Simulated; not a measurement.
# The cluster AsP3: trial inputs and their diagnosis

2 inputs were typed for the cluster AsP3. Each is run as it stands; the log then has to tell whether the result can be used.

Program: an electronic-structure code, Gaussian basis. Level of theory: the settings change from run to run. These are calculated values, not measurements.

## 1. The geometry

The structure was relaxed beforehand with r2SCAN-D4/def2-SVP.

4 atoms, charge 0, spin multiplicity 1.

Atoms are counted from 1 here; the program's logs count them from 0.

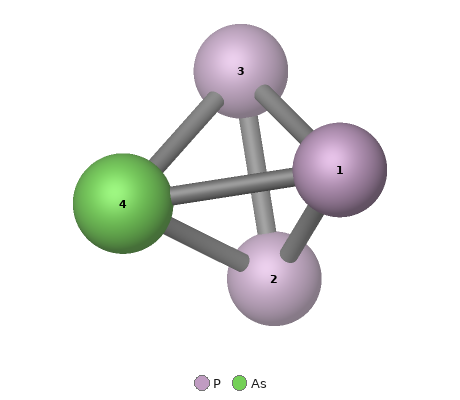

The structure; phosphorus pink, arsenic green; atoms are numbered from 1 in the order of the file.

Geometry (Å):

```xyz
4

P    -0.3658    1.3082    0.1645
P     1.3641   -0.0526   -0.0923
P    -0.5246   -0.4435   -1.1833
As   -0.4738   -0.8121    1.1112
```

## 2. Try 1

Contents of in.yaml:

```yaml
crystal:
  periodic: [false, false, false]
  atoms:
    - {symbol: P, position_ang: [-0.351547, 1.304720, 0.132203]}
    - {symbol: P, position_ang: [1.396371, -0.097663, -0.119460]}
    - {symbol: P, position_ang: [-0.481527, -0.484235, -1.206051]}
    - {symbol: As, position_ang: [-0.480281, -0.863230, 1.122606]}
basis:
  gaussian: {orbitals: def2-SVP, fitting: {mean_field: def2-universal-jkfit}}
total_charge: -1
magnetization: {spin_polarized: true, initial_magnetization: 1}
hamiltonian: {xc: {name: B3LYP-D3}}
scf: {omitted_lower_state_checks: [starts]}
output: {forces: true}
```

The run is started by

```sh
> dft run in.yaml --threads 4 --pin off --events-out ev --progress --plain --max-ram 3916MiB
```

Output:

```text
Error: YAML parse error: error: line 12 column 19: hamiltonian.xc: no functional is named "B3LYP-D3"; the names, which are not case-sensitive, are SVWN5, SPW92, PBE, PBE0, PBEsol, revPBE, revPBE0, RPBE, rPW86-PBE, HSE06, wPBEh, LC-wPBE, HISS, HF, BLYP, B3LYP, B3LYP5, BHLYP, CAM-B3LYP, r2SCAN, r2SCANh, r2SCAN0, r2SCAN50, B97, wB97, wB97X, wB97X-V, B97M-V, wB97M-V, B2PLYP, B2GP-PLYP, PBE0-DH, PBE-QIDH
  --> <input>:12:19
   |
10 | total_charge: -1
11 | magnetization: {spin_polarized: true, initial_magnetization: 1}
12 | hamiltonian: {xc: {name: B3LYP-D3}}
   |                   ^ hamiltonian.xc: no functional is named "B3LYP-D3"; the names, which are not case-sensitive, are SVWN5, SPW92, PBE, PBE0, PBEsol, revPBE, revPBE0, RPBE, rPW86-PBE, HSE06, wPBEh, LC-wPBE, HISS, HF, BLYP, B3LYP, B3LYP5, BHLYP, CAM-B3LYP, r2SCAN, r2SCANh, r2SCAN0, r2SCAN50, B97, wB97, wB97X, wB97X-V, B97M-V, wB97M-V, B2PLYP, B2GP-PLYP, PBE0-DH, PBE-QIDH
13 | scf: {omitted_lower_state_checks: [starts]}
14 | output: {forces: true}
   |
```

It took 0.05 s on 4 threads of Arm Neoverse V2, shared host.

**Diagnosis.** Refused before any calculation. The method's name isn't one that the program takes here. It also asks for charge -1 and multiplicity 2, another species or state than the molecule above. Its coordinates are also moved off the relaxed structure (shortest distance 2.20 Å, against 2.22 Å), and have to be restored too. Cure: name a functional that the program knows, and set charge and spin to those of the species named.

## 3. Try 2

Contents of in.yaml:

```yaml
crystal:
  periodic: [false, false, false]
  atoms:
    - {symbol: P, position_ang: [-0.365761, 1.308203, 0.164513]}
    - {symbol: P, position_ang: [1.364142, -0.052632, -0.092345]}
    - {symbol: P, position_ang: [-0.524611, -0.443508, -1.183329]}
    - {symbol: As, position_ang: [-0.473771, -0.812063, 1.111162]}
basis:
  gaussian: {orbitals: x2c-TZVPPall}
magnetization: {spin_polarized: true, initial_magnetization: 1}
hamiltonian: {xc: {name: SPW92}}
output: {forces: true}
```

Same command.

Output:

```text
Error: a molecule whose nuclei and cores have a total charge of 78 cannot have a net charge of 0 together with 1 unpaired electrons
```

Wall time 0.05 s (4 threads of Arm Neoverse V2, shared host).

Diagnosis: Refused before any calculation. The number of unpaired electrons doesn't fit the electron count. Fix: make charge and initial_magnetization agree: an even electron count takes an even number of unpaired electrons.

## 4. How the tries ended

```csv
try,level,ended,cause,time
1,B3LYP-D3/def2-SVP,refused,the method's name isn't one that the program takes here,0.05 s
2,SPW92/x2c-TZVPPall,refused,the number of unpaired electrons doesn't fit the electron count,0.05 s
```

In words: 2 refused. A refusal costs next to no computing time.
